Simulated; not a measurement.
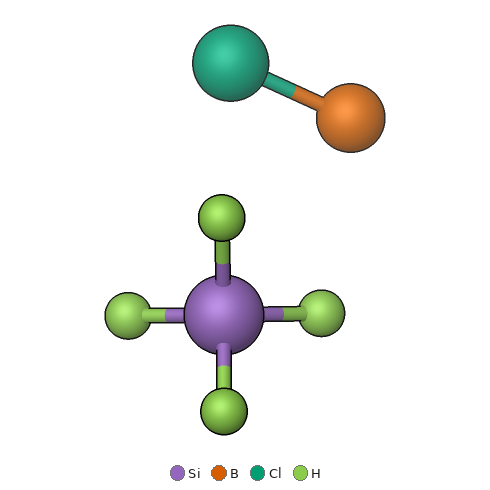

The geometry was computed by an optimisation with PBE0-D4/def2-TZVP. No frequency run is at hand to confirm it as a minimum. Level of theory: RKS PBE0-D4/def2-TZVPP.

**Estimate the dispersion correction.**

−9.6 kJ/mol.

**Give the HOMO energy (Kohn–Sham orbital) at this level.**

−7.45 eV.

**What is the LUMO energy (Kohn–Sham orbital)?**

−1.92 eV.

The PBE0-D4/def2-TZVPP run behind this (7 atoms in its input) took 1.4 s of wall time on 2 threads of Intel Xeon Platinum 8375C. The host was shared, so the time is rough. The program was a development build.
